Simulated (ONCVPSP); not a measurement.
**Germanium: generating and testing an ONCV potential**

Do these settings give a usable potential? It is generated, then checked for transferability, scattering, ghosts and hardness.

Program: ONCVPSP 4.0.1.1 (patched build). Reference atom: PBE, scalar-relativistic, spherical and spin-unpolarised. All values are calculated.

## 1. Settings

The settings as typed:

```json
{
 "element": "germanium (Ge, Z = 32)",
 "type": "optimised norm-conserving Vanderbilt (ONCV)",
 "frozen core": "[Ar]",
 "valence charge": "14",
 "reference configuration": "3d10 4s2 4p1.75 (charge +0.25)",
 "partial waves": "4s: rc 1.70 bohr, ncon 3, nbas 6, qcut 4.2 1/bohr, 2 projectors, debl 2.9 Ha; 4p: rc 2.30 bohr, ncon 3, nbas 8, qcut 3 1/bohr, 2 projectors, debl 0.5 Ha; 3d: rc 0.65 bohr, ncon 5, nbas 9, qcut 14.1 1/bohr, 2 projectors, debl 2.2 Ha",
 "local potential": "polynomial inside 0.50 bohr (lpopt 5, dvloc0 6 Ha)",
 "core correction": "Teter function, fcfact 3.75, rcfact 1.1"
}
```

## 2. Generating the potential

Ge.dat

```
# ATOM AND REFERENCE CONFIGURATION
# atsym  z   nc   nv     iexc    psfile
  Ge 32.00    5    3        4      upf
#
#   n    l    f
    1    0    2.00
    2    0    2.00
    2    1    6.00
    3    0    2.00
    3    1    6.00
    3    2   10.00
    4    0    2.00
    4    1    1.75
#
# PSEUDOPOTENTIAL AND OPTIMIZATION
# lmax
    2
#
#   l,   rc,      ep,       ncon, nbas, qcut
    0    1.70    0.00    3    6    4.20
    1    2.30    0.00    3    8    3.00
    2    0.65    0.00    5    9   14.10
#
# LOCAL POTENTIAL
# lloc, lpopt,  rc(5),   dvloc0
    4    5    0.50    6.00
#
# VANDERBILT-KLEINMAN-BYLANDER PROJECTORs
# l, nproj, debl
    0    2    2.90
    1    2    0.50
    2    2    2.20
#
# MODEL CORE CHARGE
# icmod, fcfact, rcfact
    3    3.75    1.10
#
# LOG DERIVATIVE ANALYSIS
# epsh1, epsh2, depsh
   -3.00    5.00    0.02
#
# OUTPUT GRID
# rlmax, drl
    6.00    0.01
#
# TEST CONFIGURATIONS
# ncnf
    4
# nvcnf
#   n    l    f
    3
    3    2   10.00
    4    0    2.00
    4    1    2.00
#
    3
    3    2   10.00
    4    0    2.00
    4    1    1.00
#
    3
    3    2   10.00
    4    0    2.00
    4    1    0.00
#
    3
    3    2    9.00
    4    0    2.00
    4    1    2.00
#
```

On the command line:

```sh
$ oncvpsp.x < Ge.dat > Ge.out
```

What the program wrote to Ge.out (without the consistency checks and plot data):

```text
ONCVPSP  (Optimized Norm-Conservinng Vanderbilt PSeudopotential)
scalar-relativistic version 4.0.1.1, modified

#   n    l    f        energy (Ha)
    1    0    2.00    -4.0289121E+02
    2    0    2.00    -5.0487595E+01
    2    1    6.00    -4.4126971E+01
    3    0    2.00    -6.2669668E+00
    3    1    6.00    -4.3240235E+00
    3    2   10.00    -1.1521171E+00
    4    0    2.00    -5.0015417E-01
    4    1    1.75    -2.0533131E-01

Reference configufation results
  iterations    26
  all-electron total energy (Ha)   -2.09878969D+03

Begin loop to  construct optimized pseudo wave functions
and semi-local pseudopoentials for all angular momenta

   Wellstate for l =  0  n =  6
     eigenvalue =   2.3998
     asymptotic potential =   2.8998
     half-point radius =  3.4643

Calculating optimized projector #   1

 for l=   0

    Fraction of norm inside rc  0.339571
    Optimizing pswf for qcut=   4.21 a_B^-1,  ecut=   8.84 Ha
    Residual kinetic energy error=  5.44D-04 Ha

    Energy error per electron        Cutoff
         Ha          eV             Ha
         0.01000     0.27211        5.60
         0.00100     0.02721        8.17
         0.00010     0.00272       24.72
         0.00001     0.00027       43.59

Calculating optimized projector #   2

 for l=   0

    Fraction of norm inside rc  0.099590
    Optimizing pswf for qcut=   4.21 a_B^-1,  ecut=   8.84 Ha
    Residual kinetic energy error=  3.21D-03 Ha

    Energy error per electron        Cutoff
         Ha          eV             Ha
         0.01000     0.27211        7.88
         0.00100     0.02721       10.07
         0.00010     0.00272       28.32
         0.00001     0.00027       48.08

   Wellstate for l =  1  n =  5
     eigenvalue =   0.2947
     asymptotic potential =   0.7947
     half-point radius =  6.1093

Calculating optimized projector #   1

 for l=   1

    Fraction of norm inside rc  0.391276
    Optimizing pswf for qcut=   3.01 a_B^-1,  ecut=   4.53 Ha
    Residual kinetic energy error=  1.10D-04 Ha

    Energy error per electron        Cutoff
         Ha          eV             Ha
         0.01000     0.27211        1.86
         0.00100     0.02721        2.73
         0.00010     0.00272        5.03
         0.00001     0.00027       40.79

Calculating optimized projector #   2

 for l=   1

    Fraction of norm inside rc  0.188226
    Optimizing pswf for qcut=   3.01 a_B^-1,  ecut=   4.53 Ha
    Residual kinetic energy error=  1.58D-04 Ha

    Energy error per electron        Cutoff
         Ha          eV             Ha
         0.01000     0.27211        2.06
         0.00100     0.02721        2.90
         0.00010     0.00272        5.66
         0.00001     0.00027       19.89

   Wellstate for l =  2  n =  4
     eigenvalue =   1.0479
     asymptotic potential =   1.5479
     half-point radius =  2.3803

Calculating optimized projector #   1

 for l=   2

    Fraction of norm inside rc  0.497597
    Optimizing pswf for qcut=  14.11 a_B^-1,  ecut=  99.54 Ha
    Residual kinetic energy error=  1.68D-01 Ha

    Energy error per electron        Cutoff
         Ha          eV             Ha
         0.01000     0.27211      572.21
         0.00100     0.02721      695.90
         0.00010     0.00272      763.66
         0.00001     0.00027      933.30

Calculating optimized projector #   2

 for l=   2

    Fraction of norm inside rc  0.058769
    Optimizing pswf for qcut=  14.11 a_B^-1,  ecut=  99.54 Ha
    Residual kinetic energy error=  2.69D-02 Ha

    Energy error per electron        Cutoff
         Ha          eV             Ha
         0.01000     0.27211      115.79
         0.00100     0.02721      503.92
         0.00010     0.00272      868.61
         0.00001     0.00027      954.87

Construct Vanderbilt / Kleinmman-Bylander projectors

B matrix Hermiticity error, ll=   0
   1   2   -1.8027E-04

  Orthonormal projector coefficients  1.4977E+01  1.0194E+00

B matrix Hermiticity error, ll=   1
   1   2    1.7511E-05

  Orthonormal projector coefficients  7.4051E+00  4.8499E-01

B matrix Hermiticity error, ll=   2
   1   2    3.8684E-04

  Orthonormal projector coefficients -3.8203E+02 -1.6297E+01

Model core correction analysis
  based on d2Exc/dn_idn_j

d2excae - all-electron derivatives

   -3.328226D-02   -5.959254D-03   -2.789405D-03
   -5.958747D-03   -3.286210D-02   -2.620365D-02
   -2.789151D-03   -2.620179D-02   -2.821362D-02

d2excps - pseudofunction derivatives with no core correction

   -5.393534D-02   -6.402509D-03   -3.069123D-03
   -6.401760D-03   -3.417942D-02   -2.647542D-02
   -3.068887D-03   -2.647399D-02   -2.810131D-02

rms 2nd derivative error    6.904063E-03

rmatch, rhocmatch    0.7372   19.0825

Teter function model core charge with specified parameters

d2excps - pseudofunction derivatives with core correction

   -4.575137D-02   -6.324338D-03   -3.023083D-03
   -6.323588D-03   -3.412955D-02   -2.645340D-02
   -3.022841D-03   -2.645198D-02   -2.809152D-02

rms 2nd derivative error    4.184638E-03

Pseudoatom total energy  -93.655265

Diagnostic tests using Vanderbilt-Kleinman-Bylander pseudopotentials
  1 or more projectors used as specified by nproj input data

   l    rcore       rmatch      e in        delta e   norm test  slope test

   0   1.7033529   1.7550704  -0.5001542   0.0000173   1.0000434   1.0020003
   0   1.7033529   1.7550704   2.3998458  -0.0000073   1.0003311   1.0003311

   1   2.3110091   2.3811764  -0.2053313   0.0000269   1.0000596   1.0008358
   1   2.3110091   2.3811764   0.2946687   0.0000400   1.0001090   1.0001090

   2   0.6501742   0.6699149  -1.1521171   0.0000414   1.0002426   1.0002060
   2   0.6501742   0.6699149   1.0478829  -0.0000428   1.0005870   1.0005870

 Testing for bound ghosts
   n   l    E NL Schr. Eq   E Basis Diag.   E Cutoff

       0                      -17.879041     43.02  WARNING - GHOST(-)
   1   0       -0.500137       -0.494182     43.02

       1                       -3.696398     56.40  WARNING - GHOST(-)
   2   1       -0.205304       -0.201210     56.40

   3   2       -1.152076       -1.090027   1046.77

 Testing for highly-localized positive-energy ghosts
       l    <radius>/rc     E Basis Diag.   E Cutoff

       0        0.876435        6.882562     43.02  WARNING - GHOST(+)

       2        0.416552      231.350658   1046.77  WARNING - GHOST(+)

       2        0.701745      418.770429   1046.77  WARNING - GHOST(+)

Test configuration 0

   n   l     f        eae           eps        diff
   1   0  2.0000 -402.89120595
   2   0  2.0000  -50.48759469
   2   1  6.0000  -44.12697097
   3   0  2.0000   -6.26696681
   3   1  6.0000   -4.32402350
   3   2 10.0000   -1.15211709   -1.15207566    4.14D-05
   4   0  2.0000   -0.50015417   -0.50013689    1.73D-05
   4   1  1.7500   -0.20533131   -0.20530441    2.69D-05

    Total energies and differences
      AE_ref= -2.09878969D+03  AE_tst= -2.09878969D+03  dif=  0.00D+00
      PS_ref= -9.36552653D+01  PS_tst= -9.36552653D+01  dif= -5.68D-14
      PSP excitation error=  5.68D-14

Test configuration 1

   n   l     f        eae           eps        diff
   1   0  2.0000 -402.81570560
   2   0  2.0000  -50.41248757
   2   1  6.0000  -44.05181077
   3   0  2.0000   -6.19192659
   3   1  6.0000   -4.24897334
   3   2 10.0000   -1.07715362   -1.07723435   -8.07D-05
   4   0  2.0000   -0.43112376   -0.43108667    3.71D-05
   4   1  2.0000   -0.14315416   -0.14311899    3.52D-05

    Total energies and differences
      AE_ref= -2.09878969D+03  AE_tst= -2.09883316D+03  dif= -4.35D-02
      PS_ref= -9.36552653D+01  PS_tst= -9.36987322D+01  dif= -4.35D-02
      PSP excitation error= -2.53D-06

Test configuration 2

   n   l     f        eae           eps        diff
   1   0  2.0000 -403.15060002
   2   0  2.0000  -50.74465659
   2   1  6.0000  -44.38432619
   3   0  2.0000   -6.52362329
   3   1  6.0000   -4.58069972
   3   2 10.0000   -1.40818962   -1.40759483    5.95D-04
   4   0  2.0000   -0.72980429   -0.72995553   -1.51D-04
   4   1  1.0000   -0.41315242   -0.41327893   -1.27D-04

    Total energies and differences
      AE_ref= -2.09878969D+03  AE_tst= -2.09855959D+03  dif=  2.30D-01
      PS_ref= -9.36552653D+01  PS_tst= -9.34251112D+01  dif=  2.30D-01
      PSP excitation error= -5.33D-05

Test configuration 3

   n   l     f        eae           eps        diff
   1   0  2.0000 -403.55957955
   2   0  2.0000  -51.14734444
   2   1  6.0000  -44.78776752
   3   0  2.0000   -6.92516083
   3   1  6.0000   -4.98220147
   3   2 10.0000   -1.80786425   -1.80629713    1.57D-03
   4   0  2.0000   -1.07491036   -1.07559135   -6.81D-04

    Total energies and differences
      AE_ref= -2.09878969D+03  AE_tst= -2.09799220D+03  dif=  7.97D-01
      PS_ref= -9.36552653D+01  PS_tst= -9.28572412D+01  dif=  7.98D-01
      PSP excitation error= -5.40D-04

Test configuration 4

   n   l     f        eae           eps        diff
   1   0  2.0000 -403.60108251
   2   0  2.0000  -51.23847114
   2   1  6.0000  -44.87440571
   3   0  2.0000   -6.93659306
   3   1  6.0000   -4.98495306
   3   2  9.0000   -1.79004533   -1.81700312   -2.70D-02
   4   0  2.0000   -0.83547394   -0.83112219    4.35D-03
   4   1  2.0000   -0.48434661   -0.48298712    1.36D-03

    Total energies and differences
      AE_ref= -2.09878969D+03  AE_tst= -2.09741149D+03  dif=  1.38D+00
      PS_ref= -9.36552653D+01  PS_tst= -9.22642760D+01  dif=  1.39D+00
      PSP excitation error= -1.28D-02
```

Wall time 6.2 s (1 thread of Neoverse-N1, shared host).

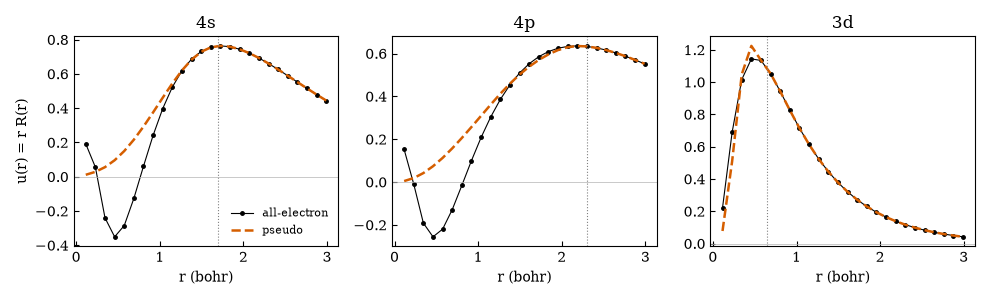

All-electron and pseudo partial waves (4s, 4p, 3d), with the matching radii dotted. The curves join 26 sampled radii, too few to resolve the innermost nodes.

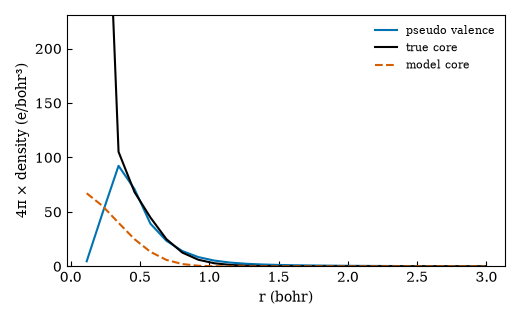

Valence density, true core and model core. The true core is left out near the nucleus, where the program caps it.

## 3. Transferability, from the output's test configurations

Excitation and ionisation energies from 3d10 4s2 4p1.75, with the error of the potential.

```tsv
valence configuration	charge	ΔE all-electron (eV)	error AE − PS (meV)
3d10 4s2 4p2	0	-1.183	-0.1
3d10 4s2 4p1	+1	6.261	-1.5
3d10 4s2 4p0	+2	21.701	-15
3d9 4s2 4p2	+1	37.502	-348
```

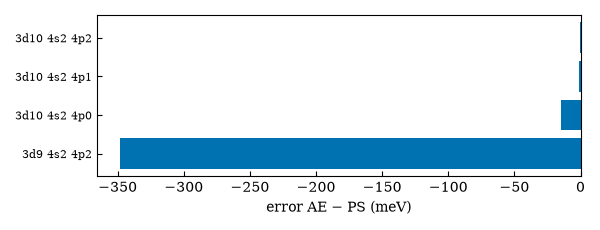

Error of the potential in each test configuration.

## 4. Logarithmic derivatives

Taken from the files of the generation run. The phase is arctan(r·R′/R) of the radial function R, unwrapped, with energies in Ha. A pole is an energy at which the radial function vanishes at the test radius. The pseudo phase is shifted by a multiple of π to meet the all-electron one at the reference energy. Levels narrower than the energy grid can be missing from the poles. The last column is the largest difference on the grid between −0.5 and +0.5 Ha.

```tsv
channel	radius (bohr)	reference (Ha)	poles AE	poles PS	window around the reference with phases within 0.05 rad (Ha)	largest difference near zero (rad)
s	1.72	-0.50	2.14	2.14	below 4.8	0.000
p	2.34	-0.21	0.86	0.86, 4.96	below 2.4	0.000
d	0.66	-1.15	none	none	the whole range	0.000
```

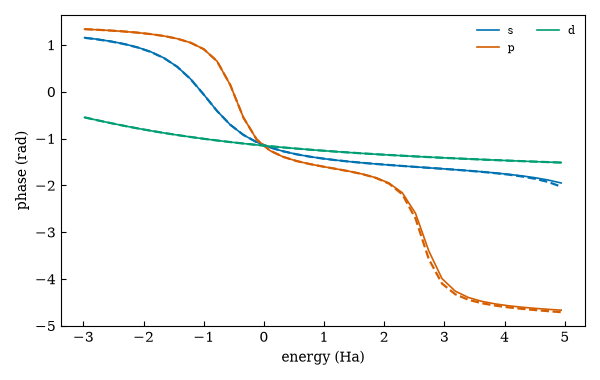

Phases by channel: all-electron solid, pseudo dashed.

## 5. Convergence and ghost test

Read off the output, the cutoffs (Ha) at which the residual kinetic energy of the hardest occupied pseudo-wave falls to 1 and 0.1 mHa per electron: 696 Ha and 764 Ha.

The program's own ghost test: GHOST(-) flagged for s at -486.5 eV, p at -100.6 eV; GHOST(+) flagged for s at 187.3 eV, d at 6295.4 eV, d at 11395.3 eV.

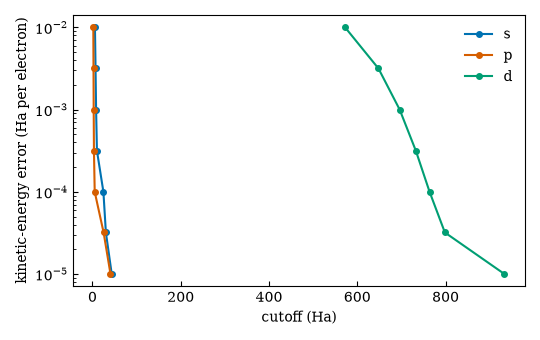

Convergence profile of the first projector's wave in each channel.

## 6. What came out

| quantity | value |
| --- | --- |
| cutoffs for 1 and 0.1 mHa per electron, occupied waves | 696 Ha and 764 Ha |
| bound ghosts | s at -486.51 eV, p at -100.58 eV |
| GHOST(+) flags | s at 187 eV, d at 6295 eV, d at 11395 eV |
| largest test error (AE − PS) | -348 meV, for 3d9 4s2 4p2 |
| largest phase difference near zero energy, channels read | 0.000 rad |
| rms error of d²Exc/dn², without and with the model core | 6.90 and 4.18 mHa |

What this shows: A bound ghost (s, p) makes it unfit for use: electrons can fall into a state that the atom doesn't have. By total energies transferability is poor: the largest error is 348 meV on 37.5 eV, for 3d9 4s2 4p2. The potential is very hard: the looser tolerance needs 696 Ha. At the looser tolerance the 3d wave is the slowest; 4s needs 8 Ha. Near zero energy the phases of the channels with partial waves agree within 0.001 rad. The program also flags highly localised states, GHOST(+) (s, d).
